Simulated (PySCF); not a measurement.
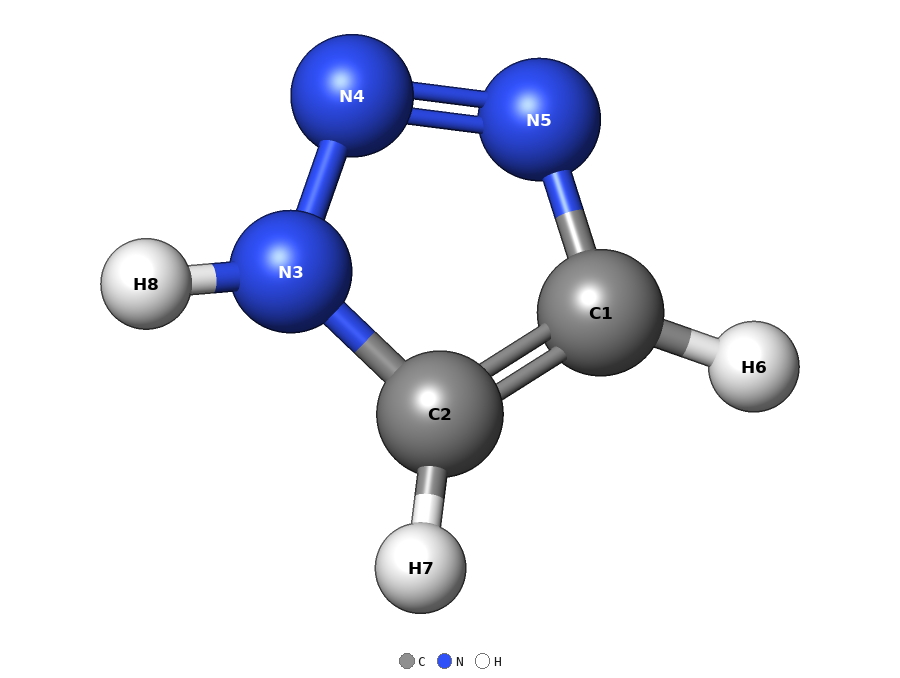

The computed structure is the end point of a PBE0-D3(BJ)/def2-SVP optimisation. No frequency run is at hand to confirm it as a minimum. Level of theory: B3LYP/aug-cc-pVTZ-J indirect spin-spin coupling, non-relativistic, gas phase (PySCF 2.14.0). Isotopes: 13C, 1H, 15N.

Give the spin–spin coupling constants of these pairs, with the number of bonds between them: C1/C2, C2/H7, N3/H8, C1/N3, C1/H7, C2/N5, C2/H8, N3/H7, N4/H8, N5/H6, N3/H6, N4/H7, N4/H6, N5/H7.

```
  pair  bonds apart  J (Hz)
C1, C2            1    71.0
C2, H7            1   207.1
N3, H8            1  −110.6
C1, N3            2   −11.5
C1, H7            2    11.6
C2, N5            2     1.5
C2, H8            2    11.1
N3, H7            2    −6.8
N4, H8            2    −9.1
N5, H6            2   −12.7
N3, H6            3    −3.8
N4, H7            3    −0.5
N4, H6            3    −3.2
N5, H7            3    −1.5
```

Time and hardware: the B3LYP/aug-cc-pVTZ-J indirect spin-spin coupling run behind this (8 atoms in its input) needed 34 s of wall time on one thread of Arm Neoverse V1, with a peak memory of 0.99 GiB. The host was shared, so the time is rough.
